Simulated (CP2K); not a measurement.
# AM1 run of CH5BN (SMILES B[N]C)

Aim: the vertical doublet–quartet gap of CH5BN at AM1, from 2 runs. 

The results are computed with CP2K 2026.2.

2 further runs of the same task are left out: 2 set aside as unsound or not needed.

## Step 1: Starting point

CH5BN: 8 atoms, total charge 0, spin state doublet. As SMILES, `B[N]C`. The coordinates come from a PBE0-D4/def2-TZVP relaxation.

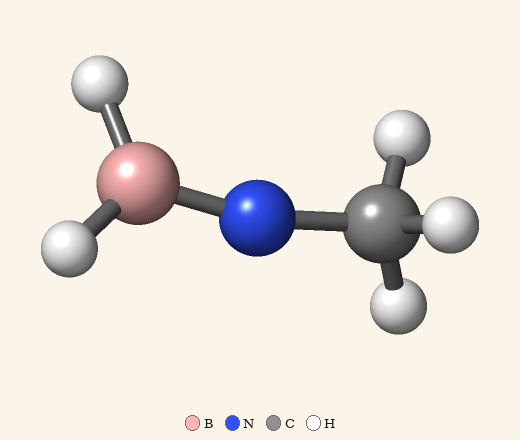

The structure, seen from a chosen angle (boron pink, nitrogen blue, carbon grey, hydrogen white).

## Step 2: The energy at AM1

File qs.inp:

```
&GLOBAL
   PROJECT_NAME qs
   RUN_TYPE ENERGY
   PRINT_LEVEL MEDIUM
&END
&FORCE_EVAL
   METHOD QUICKSTEP
   &DFT
      MULTIPLICITY 2
      LSD T
      &QS
         METHOD AM1
         EPS_DEFAULT 1.0E-10
         &SE
            &COULOMB
               CUTOFF [angstrom] 50
               RC_RANGE [angstrom] 0
            &END
            &EXCHANGE
               CUTOFF [angstrom] 50
               RC_RANGE [angstrom] 0
            &END
         &END
      &END
      ! no periodic images
      &POISSON
         PERIODIC NONE
         POISSON_SOLVER ANALYTIC
      &END
      &SCF
         SCF_GUESS ATOMIC
         EPS_SCF 1.0E-06
         MAX_SCF 30
         &OT
            MINIMIZER DIIS
            PRECONDITIONER FULL_ALL
         &END
         &OUTER_SCF
            EPS_SCF 1.0E-06
            MAX_SCF 8
         &END
      &END
      ! extra output
      &PRINT
         &MOMENTS
            PERIODIC F
            REFERENCE COM
            MAX_MOMENT 1
         &END
         &MO_CUBES
            NLUMO 3
            NHOMO -1
            WRITE_CUBE F
         &END
         &HIRSHFELD OFF
         &END
      &END
   &END
   &SUBSYS
      ! box in angstrom
      &CELL
         ABC 14.4 16 15.7
         PERIODIC NONE
      &END
      &COORD
         B      6.621900     8.822200     6.938400
         N      7.054300     8.001700     7.894700
         C      7.335400     6.890200     8.680200
         H      5.988000     8.358400     6.018000
         H      6.852800    10.002500     6.981800
         H      6.899400     6.971100     9.682000
         H      8.412000     6.707900     8.768700
         H      6.894800     5.997500     8.207800
      &END
   &END
&END
```

Command:

```
OMP_NUM_THREADS=1 cp2k.psmp qs.inp > qs.out
```

The program printed, shortened:

```text
CP2K| version string:                                       CP2K version 2026.2
[...]
 GLOBAL| Method name                                                        CP2K
[...]
 GLOBAL| Run type                                                         ENERGY
[...]
                             - Atoms:                                          8
[...]
                             - Spherical basis functions:                     17
[...]
 Number of electrons:                                                          9
[...]
     1 OT DIIS     0.15E+00    0.0     0.20197324       -13.6812070480 -1.37E+01
[...]
    11 OT DIIS     0.15E+00    0.0     0.00000031       -17.3549365332 -1.69E-10
  *** SCF run converged in    11 steps ***
  Core-core repulsion energy [eV]:                            799.80141261642984
  Core Hamiltonian energy [eV]:                              -722.06919574091648
  Two-electron integral energy [eV]:                        -1099.96811337181657
  Electronic energy [eV]:                                   -1272.05325242682466
  Total energy [eV]:                                         -472.25183981039487
  Atomic reference energy [eV]:                               473.41486195657194
  Heat of formation [kcal/mol]:                                26.81992995641281
[...]
 SE_DIPOLE| Moment [Debye]         -0.21191372       1.35947032      -0.74107722
 SE_DIPOLE| Derivative [a.u.]       0.00000000       0.00000000       0.00000000
 *** WARNING in qs_scf_post_se.F:140 :: Printing of MO cube files not ***
 *** implemented for Semi-Empirical method.                           ***
 ENERGY| Total FORCE_EVAL ( QS ) energy [hartree]            -17.354936533174911
[...]
```

Wall time 0.89 s (1 thread of Arm Neoverse V1, shared host).

## Step 3: The quartet, same level

File run.inp:

```
&GLOBAL
  PROJECT_NAME run
  RUN_TYPE ENERGY
  PRINT_LEVEL MEDIUM
&END

&FORCE_EVAL
  METHOD QUICKSTEP
  &DFT
    MULTIPLICITY 4
    UKS T
    &QS
      METHOD AM1
      EPS_DEFAULT 1.0E-10
      &SE
        &COULOMB
          CUTOFF [angstrom] 50
          RC_RANGE [angstrom] 0
        &END
        &EXCHANGE
          CUTOFF [angstrom] 50
          RC_RANGE [angstrom] 0
        &END
      &END
    &END
    &POISSON
      PERIODIC NONE
      POISSON_SOLVER ANALYTIC
    &END
    &SCF
      SCF_GUESS ATOMIC
      EPS_SCF 1.0E-06
      MAX_SCF 30
      &OT
        MINIMIZER DIIS
        PRECONDITIONER FULL_ALL
      &END
      &OUTER_SCF
        EPS_SCF 1.0E-06
        MAX_SCF 8
      &END
    &END
    &PRINT
      &MOMENTS
        PERIODIC F
        REFERENCE COM
        MAX_MOMENT 1
      &END
      &MO_CUBES
        NLUMO 3
        NHOMO -1
        WRITE_CUBE F
      &END
      &HIRSHFELD OFF
      &END
    &END
  &END
  &SUBSYS
    &CELL
      ABC 14.4 16 15.7
      PERIODIC NONE
    &END
    &COORD
      B      6.621900     8.822200     6.938400
      N      7.054300     8.001700     7.894700
      C      7.335400     6.890200     8.680200
      H      5.988000     8.358400     6.018000
      H      6.852800    10.002500     6.981800
      H      6.899400     6.971100     9.682000
      H      8.412000     6.707900     8.768700
      H      6.894800     5.997500     8.207800
    &END
  &END
&END
```

Command:

```
OMP_NUM_THREADS=1 cp2k.psmp -i run.inp > run.out 2>&1
```

The program printed, shortened:

```text
CP2K| version string:                                       CP2K version 2026.2
[...]
 GLOBAL| Method name                                                        CP2K
[...]
 GLOBAL| Run type                                                         ENERGY
[...]
                             - Atoms:                                          8
[...]
                             - Spherical basis functions:                     17
[...]
 Number of electrons:                                                         10
[...]
     1 OT DIIS     0.15E+00    0.0     0.20890408       -13.7940823014 -1.38E+01
[...]
     8 OT DIIS     0.15E+00    0.0     0.00000068       -17.2188977446 -1.21E-09
  *** SCF run converged in     8 steps ***
  Core-core repulsion energy [eV]:                            799.80141261642984
  Core Hamiltonian energy [eV]:                              -708.61640660634293
  Two-electron integral energy [eV]:                        -1119.47008425188505
  Electronic energy [eV]:                                   -1268.35144873228546
  Total energy [eV]:                                         -468.55003611585562
  Atomic reference energy [eV]:                               473.41486195657194
  Heat of formation [kcal/mol]:                               112.18555788213816
[...]
 SE_DIPOLE| Moment [Debye]         -0.26763934       1.00660531      -0.73208691
 SE_DIPOLE| Derivative [a.u.]       0.00000000       0.00000000       0.00000000
 *** WARNING in qs_scf_post_se.F:140 :: Printing of MO cube files not ***
 *** implemented for Semi-Empirical method.                           ***
 ENERGY| Total FORCE_EVAL ( QS ) energy [hartree]            -17.218897744627693
[...]
```

It took 1.3 s on 1 thread of Arm Neoverse V1, shared host.

## Step 4: What came out

Level: AM1.

```
                                        quantity           value
                           doublet: total energy    -17.35494 Eh
                          doublet: dipole moment          1.56 D
                      doublet: heat of formation   26.8 kcal/mol
                           quartet: total energy    -17.21890 Eh
                          quartet: dipole moment          1.27 D
                      quartet: heat of formation  112.2 kcal/mol
vertical energy of the quartet above the doublet        3.702 eV
```

At this shape the quartet lies 3.70 eV (357 kJ/mol) above the doublet.
